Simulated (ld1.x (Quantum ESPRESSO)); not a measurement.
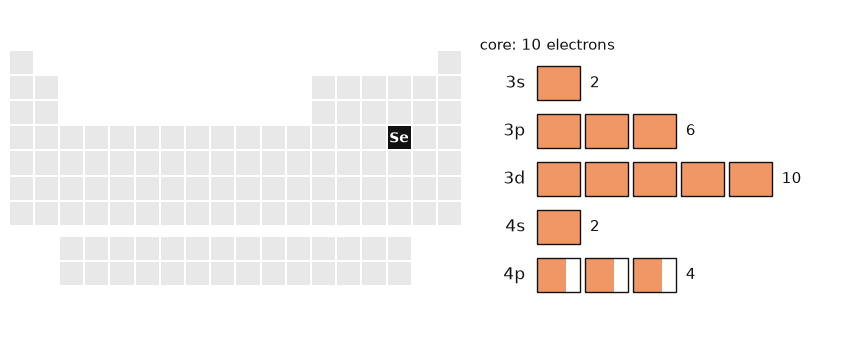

Left, the place of selenium in the periodic table; right, the valence shells of the reference configuration: a box for each of the 2l + 1 orbitals, shaded by the share of the shell that is filled, with the electron count at the right.

**Se: pseudopotential generation (part 1 of 2)**

- system: selenium (Se, Z = 34), core [Ne], reference valence 3s2 3p6 3d10 4s2 4p4, valence charge 24.
- method: PAW potential, PBE, non-relativistic, made with ld1.x (Quantum ESPRESSO) 7.5

## The input
```
 &input
   title='Se', zed=34., rel=0, dft='PBE', iswitch=3,
   config='[Ar] 3d10 4s2 4p4',
   nld=3, rlderiv=1.25, eminld=-17.0, emaxld=5.0, deld=0.04
 /
 &inputp
   pseudotype=3, lpaw=.true., tm=.true., lloc=-2, rcloc=1.10,
   nlcc=.true., new_core_ps=.true.,
   which_augfun='PSQ', rmatch_augfun_nc=.true.,
   file_pseudopw='Se.UPF', file_wfcaegen='ae.wfc', file_wfcncgen='nc.wfc', file_beta='beta', file_chi='chi', file_wfcusgen='us.wfc'
 /
6
3S  1  0   2.00   0.00  0.75  0.90  0.0
4S  2  0   2.00   0.00  0.75  0.90  0.0
3P  2  1   6.00   0.00  0.80  0.86  0.0
4P  3  1   4.00   0.00  0.80  0.86  0.0
3D  3  2  10.00   0.00  0.95  1.15  0.0
3D  3  2   0.00   0.65  0.95  1.15  0.0
 &test
   configts(1)='3s2 3p6 3d10 4s2 4p4'
 /
```

## Input of the test run
```
 &input
   title='Se', zed=34., rel=0, dft='PBE', iswitch=2,
   config='[Ar] 3d10 4s2 4p4'
 /
 &test
   file_pseudo='Se.UPF', nconf=8,
   configts(1)='3s2 3p6 3d10 4s2 4p4',
   configts(2)='3s2 3p6 3d10 4s2 4p3',
   configts(3)='3s2 3p6 3d10 4s2 4p2',
   configts(4)='3s2 3p6 3d10 4s2 4p1',
   configts(5)='3s2 3p6 3d10 4s2 4p4.3',
   configts(6)='3s2 3p6 3d10 4s0 4p6',
   configts(7)='3s2 3p6 3d10 4s2 4p3.5',
   configts(8)='3s2 3p5 3d10 4s2 4p4'
 /
```

Launched with:
```bash
ld1.x < Se.in > Se.out
```

## The program's output
```
     Program LD1 v.7.5
     --------------------------- All-electron run ----------------------------

     Se

     atomic number is 34.00
     dft =PBE   lsd =0 sic =0 latt =0  beta=0.20 tr2=1.0E-14
     Exchange-correlation= PBE
                           (   1   4   3   4   0   0   0)
     mesh =1211 r(mesh) =  99.34906 a.u. xmin = -7.00 dx = 0.01250
     1 Ry =  13.60569312 eV

     n l     nl                  e(Ry)          e(Ha)          e(eV)
     1 0     1S 1( 2.00)      -904.1250      -452.0625    -12301.2472
     2 0     2S 1( 2.00)      -114.7944       -57.3972     -1561.8574
     2 1     2P 1( 6.00)      -103.0791       -51.5396     -1402.4627
     3 0     3S 1( 2.00)       -15.1543        -7.5771      -206.1844
     3 1     3P 1( 6.00)       -11.1265        -5.5632      -151.3834
     3 2     3D 1(10.00)        -4.0033        -2.0017       -54.4683
     4 0     4S 1( 2.00)        -1.2289        -0.6144       -16.7199
     4 1     4P 1( 4.00)        -0.4812        -0.2406        -6.5476

     final scf error:  7.9E-15 reached in  30 iterations

     Etot =   -4802.316273 Ry,   -2401.158136 Ha,  -65338.841488 eV

     Ekin =    4799.394783 Ry,    2399.697392 Ha,   65299.092598 eV
     Encl =  -11485.106404 Ry,   -5742.553202 Ha, -156262.833220 eV
     Eh   =    2056.827292 Ry,    1028.413646 Ha,   27984.560944 eV
     Exc  =    -173.431944 Ry,     -86.715972 Ha,   -2359.661811 eV

     normalization and overlap integrals

     s(1S/1S) =  1.000000  <r> =   0.0450  <r2> =    0.0027  r(max) =   0.0298
     s(2S/2S) =  1.000000  <r> =   0.2000  <r2> =    0.0471  r(max) =   0.1672
     s(2P/2P) =  1.000000  <r> =   0.1728  <r2> =    0.0365  r(max) =   0.1335
     s(3S/3S) =  1.000000  <r> =   0.5850  <r2> =    0.3938  r(max) =   0.5149
     s(3P/3P) =  1.000000  <r> =   0.5943  <r2> =    0.4141  r(max) =   0.5021
     s(3D/3D) =  1.000000  <r> =   0.6279  <r2> =    0.4928  r(max) =   0.4544
     s(4S/4S) =  1.000000  <r> =   1.8278  <r2> =    3.8414  r(max) =   1.5467
     s(4P/4P) =  1.000000  <r> =   2.3077  <r2> =    6.3000  r(max) =   1.8196

     ------------------------ End of All-electron run ------------------------

     --------------------- Generating PAW atomic setup --------------------

      Generating local potential from pseudized AE potential:
      Matching radius rcloc =   1.1000
      Enforcing V''(0)=0 (lloc=-2)

      Local pseudo, rcloc= 1.104 Estimated cut-off energy=    25.73 Ry

      Computing core charge for nlcc:

       r > 0.26 : true rho core
      Core charge pseudized with two Bessel functions
      Integrated core pseudo-charge :   8.07
      Wfc-us  3S rcutus= 0.904  Estimated cut-off energy=    65.47 Ry
      Wfc-us  4S rcutus= 0.904  Estimated cut-off energy=   131.81 Ry
      Wfc-us  3P rcutus= 0.860  Estimated cut-off energy=   112.08 Ry
      Wfc-us  4P rcutus= 0.860  Estimated cut-off energy=   200.54 Ry
      Wfc-us  3D rcutus= 1.160  Estimated cut-off energy=    88.99 Ry
      Wfc-us  3D rcutus= 1.160  Estimated cut-off energy=   159.67 Ry

     Required augmentation: PSQ   radius:    1.150000

     Q pseudized with Bessel functions
     Expected ecutrho=     685.8474 due to l1=  1   l2=  2

     Estimated PAW energy = -851.162948 Ryd

     The PAW screened D coefficients
    -5.53851    -1.03787     0.00000     0.00000     0.00000     0.00000
    -1.03787    -0.79098     0.00000     0.00000     0.00000     0.00000
     0.00000     0.00000   -13.08499    -3.23079     0.00000     0.00000
     0.00000     0.00000    -3.23079    -1.33118     0.00000     0.00000
     0.00000     0.00000     0.00000     0.00000    -6.01692    -5.59600
     0.00000     0.00000     0.00000     0.00000    -5.59600   -21.43738

     The PAW descreened D coefficients (US)
   -11.91285    -4.83126     0.00000     0.00000     0.00000     0.00000
    -4.83126    -2.56051     0.00000     0.00000     0.00000     0.00000
     0.00000     0.00000   -11.70172    -3.89692     0.00000     0.00000
     0.00000     0.00000    -3.89692    -1.77420     0.00000     0.00000
     0.00000     0.00000     0.00000     0.00000     2.82068    -3.72027
     0.00000     0.00000     0.00000     0.00000    -3.72027   -33.11585

     ------------------- End of pseudopotential generation -------------------

     --------------------------- All-electron run ----------------------------

     Se

     atomic number is 34.00
     dft = SLA  PW   PBX  PBC   lsd =0 sic =0 latt =0  beta=0.20 tr2=1.0E-14
     Exchange-correlation=  SLA  PW   PBX  PBC
                           (   1   4   3   4   0   0   0)
     mesh =1211 r(mesh) =  99.34906 a.u. xmin = -7.00 dx = 0.01250
     1 Ry =  13.60569312 eV

     n l     nl                  e(Ry)          e(Ha)          e(eV)
     1 0     1S 1( 2.00)      -904.1250      -452.0625    -12301.2472
     2 0     2S 1( 2.00)      -114.7944       -57.3972     -1561.8574
     2 1     2P 1( 6.00)      -103.0791       -51.5396     -1402.4627
     3 0     3S 1( 2.00)       -15.1543        -7.5771      -206.1844
     3 1     3P 1( 6.00)       -11.1265        -5.5632      -151.3834
     3 2     3D 1(10.00)        -4.0033        -2.0017       -54.4683
     4 0     4S 1( 2.00)        -1.2289        -0.6144       -16.7199
     4 1     4P 1( 4.00)        -0.4812        -0.2406        -6.5476

     final scf error:  7.9E-15 reached in  30 iterations

     Etot =   -4802.316273 Ry,   -2401.158136 Ha,  -65338.841488 eV

     Ekin =    4799.394783 Ry,    2399.697392 Ha,   65299.092598 eV
     Encl =  -11485.106404 Ry,   -5742.553202 Ha, -156262.833220 eV
     Eh   =    2056.827292 Ry,    1028.413646 Ha,   27984.560944 eV
     Exc  =    -173.431944 Ry,     -86.715972 Ha,   -2359.661811 eV

     normalization and overlap integrals

     s(1S/1S) =  1.000000  <r> =   0.0450  <r2> =    0.0027  r(max) =   0.0298
     s(2S/2S) =  1.000000  <r> =   0.2000  <r2> =    0.0471  r(max) =   0.1672
     s(2P/2P) =  1.000000  <r> =   0.1728  <r2> =    0.0365  r(max) =   0.1335
     s(3S/3S) =  1.000000  <r> =   0.5850  <r2> =    0.3938  r(max) =   0.5149
     s(3P/3P) =  1.000000  <r> =   0.5943  <r2> =    0.4141  r(max) =   0.5021
     s(3D/3D) =  1.000000  <r> =   0.6279  <r2> =    0.4928  r(max) =   0.4544
     s(4S/4S) =  1.000000  <r> =   1.8278  <r2> =    3.8414  r(max) =   1.5467
     s(4P/4P) =  1.000000  <r> =   2.3077  <r2> =    6.3000  r(max) =   1.8196

     ------------------------ End of All-electron run ------------------------

     Computing logarithmic derivative in   1.24285
     Computing logarithmic derivative in   1.24285
     Computing the partial wave expansion
     R is outside the sphere for l=    0 j= 0.00
     R is outside the sphere for l=    0 j= 0.00
     R is outside the sphere for l=    1 j= 0.00
     R is outside the sphere for l=    1 j= 0.00
     R is outside the sphere for l=    2 j= 0.00
     R is outside the sphere for l=    2 j= 0.00

     ---------------------- Testing the pseudopotential ----------------------

     Se

     atomic number is 34.00   valence charge is 24.00
     dft = SLA  PW   PBX  PBC   lsd =0 sic =0 latt =0  beta=0.20 tr2=1.0E-14
     mesh =1211 r(mesh) =  99.34906 xmin = -7.00 dx = 0.01250

     n l     nl             e AE (Ry)        e PS (Ry)    De AE-PS (Ry)
     1 0     3S   1( 2.00)      -15.15428      -15.15428       -0.00000
     2 1     3P   1( 6.00)      -11.12648      -11.12647       -0.00000
     3 2     3D   1(10.00)       -4.00335       -4.00335       -0.00000
     2 0     4S   1( 2.00)       -1.22889       -1.22889        0.00000
     3 1     4P   1( 4.00)       -0.48124       -0.48124        0.00000

     eps = 3.8E-15  iter =  4

     Etot =   -4802.316273 Ry,   -2401.158136 Ha,  -65338.841488 eV
     Etotps =  -851.162946 Ry,    -425.581473 Ha,  -11580.661840 eV

     Ekin =     807.346494 Ry,     403.673247 Ha,   10984.508643 eV
     Encl =   -2103.594299 Ry,   -1051.797150 Ha,  -28620.858493 eV
     Ehrt =     618.516806 Ry,     309.258403 Ha,    8415.349856 eV
     Ecxc =    -173.431947 Ry,     -86.715973 Ha,   -2359.661846 eV
     (Ecc =     -60.220306 Ry,     -30.110153 Ha,    -819.338998 eV)

     ---------------------- End of pseudopotential test ----------------------
```

## Output of the test run (extracts)
```
     ---------------------- Testing the pseudopotential ----------------------

     Se

     atomic number is 34.00   valence charge is 24.00
     dft =SLA  PW   PBX  PBC   lsd =0 sic =0 latt =0  beta=0.20 tr2=1.0E-14
     mesh =1211 r(mesh) =  99.34906 xmin = -7.00 dx = 0.01250

     n l     nl             e AE (Ry)        e PS (Ry)    De AE-PS (Ry)
     1 0     3S   1( 2.00)      -15.15428      -15.15428       -0.00000
     2 1     3P   1( 6.00)      -11.12648      -11.12647       -0.00000
     3 2     3D   1(10.00)       -4.00335       -4.00335       -0.00000
     2 0     4S   1( 2.00)       -1.22889       -1.22889        0.00000
     3 1     4P   1( 4.00)       -0.48124       -0.48124        0.00000

     eps = 3.8E-15  iter =  4

     Etot =   -4802.316273 Ry,   -2401.158136 Ha,  -65338.841490 eV
     Etotps =  -851.162946 Ry,    -425.581473 Ha,  -11580.661840 eV

     Ekin =     807.346494 Ry,     403.673247 Ha,   10984.508643 eV
     Encl =   -2103.594299 Ry,   -1051.797150 Ha,  -28620.858493 eV
     Ehrt =     618.516806 Ry,     309.258403 Ha,    8415.349856 eV
     Ecxc =    -173.431947 Ry,     -86.715973 Ha,   -2359.661846 eV
     (Ecc =     -60.220306 Ry,     -30.110153 Ha,    -819.338998 eV)

     ---------------------- End of pseudopotential test ----------------------

     ---------------------- Testing the pseudopotential ----------------------

     Se

     atomic number is 34.00   valence charge is 24.00
     dft =SLA  PW   PBX  PBC   lsd =0 sic =0 latt =0  beta=0.20 tr2=1.0E-14
     mesh =1211 r(mesh) =  99.34906 xmin = -7.00 dx = 0.01250

     n l     nl             e AE (Ry)        e PS (Ry)    De AE-PS (Ry)
     1 0     3S   1( 2.00)      -15.92437      -15.92442        0.00005
     2 1     3P   1( 6.00)      -11.89647      -11.89654        0.00006
     3 2     3D   1(10.00)       -4.77220       -4.77225        0.00005
     2 0     4S   1( 2.00)       -1.92790       -1.92790        0.00000
     3 1     4P   1( 3.00)       -1.13355       -1.13355        0.00000

     eps = 3.6E-15  iter = 11

     Etot =   -4801.517008 Ry,   -2400.758504 Ha,  -65327.966935 eV
     Etotps =  -850.363683 Ry,    -425.181842 Ha,  -11569.787317 eV
     dEtot_ae =       0.799265 Ry
     dEtot_ps =       0.799263 Ry,   Delta E=       0.000002 Ry

     Ekin =     806.536723 Ry,     403.268362 Ha,   10973.491148 eV
     Encl =   -2084.870677 Ry,   -1042.435339 Ha,  -28366.110637 eV
     Ehrt =     600.812575 Ry,     300.406287 Ha,    8174.471518 eV
     Ecxc =    -172.842304 Ry,     -86.421152 Ha,   -2351.639346 eV
     (Ecc =     -60.220306 Ry,     -30.110153 Ha,    -819.338998 eV)

     ---------------------- End of pseudopotential test ----------------------

     ---------------------- Testing the pseudopotential ----------------------

     Se

     atomic number is 34.00   valence charge is 24.00
     dft =SLA  PW   PBX  PBC   lsd =0 sic =0 latt =0  beta=0.20 tr2=1.0E-14
     mesh =1211 r(mesh) =  99.34906 xmin = -7.00 dx = 0.01250

     n l     nl             e AE (Ry)        e PS (Ry)    De AE-PS (Ry)
     1 0     3S   1( 2.00)      -16.82125      -16.82140        0.00015
     2 1     3P   1( 6.00)      -12.79310      -12.79327        0.00018
     3 2     3D   1(10.00)       -5.66643       -5.66658        0.00015
     2 0     4S   1( 2.00)       -2.71358       -2.71358        0.00001
     3 1     4P   1( 2.00)       -1.87012       -1.87013        0.00001

     eps = 9.5E-15  iter = 10

     Etot =   -4800.021248 Ry,   -2400.010624 Ha,  -65307.616079 eV
     Etotps =  -848.867917 Ry,    -424.433958 Ha,  -11549.436374 eV
     dEtot_ae =       2.295025 Ry
     dEtot_ps =       2.295029 Ry,   Delta E=      -0.000004 Ry

     Ekin =     804.982246 Ry,     402.491123 Ha,   10952.341410 eV
     Encl =   -2062.770610 Ry,   -1031.385305 Ha,  -28065.423899 eV
     Ehrt =     581.076602 Ry,     290.538301 Ha,    7905.949931 eV
     Ecxc =    -172.156155 Ry,     -86.078078 Ha,   -2342.303816 eV
     (Ecc =     -60.220306 Ry,     -30.110153 Ha,    -819.338998 eV)

     ---------------------- End of pseudopotential test ----------------------
```

(Continued in part 2.) Outcome of the run: generated.

Timing: the calculation behind this needed 2.3 s on one thread (processor not recorded).
